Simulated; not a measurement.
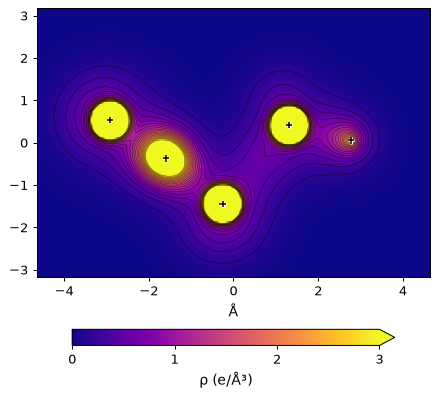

The electron density on a plane through atoms (crosses mark nuclei in the plane).

Method: isolated molecule in a Gaussian basis; Kohn-Sham density functional theory, functional PBE0.

Candidates:
A. H3NSi3
B. CH3BCuF
C. F2GeH2Si

Q: Which candidate gave the map?

A: Candidate A: H3NSi3 on the plane of atoms Si3, Si2 and H5, which holds N, Si and H. Si–N (1.60 Å): ρ is about 1.3 e/Å³ halfway. Si–Si (2.44 Å): ρ is about 0.56 e/Å³ halfway.

Timing: 3 timed runs behind this (inputs of 6 to 7 atoms) needed 5.1 to 5.7 s of wall time each, on 2 threads of Intel Xeon Platinum 8488C (Sapphire Rapids). The hosts were shared with other jobs. The program was a development build.
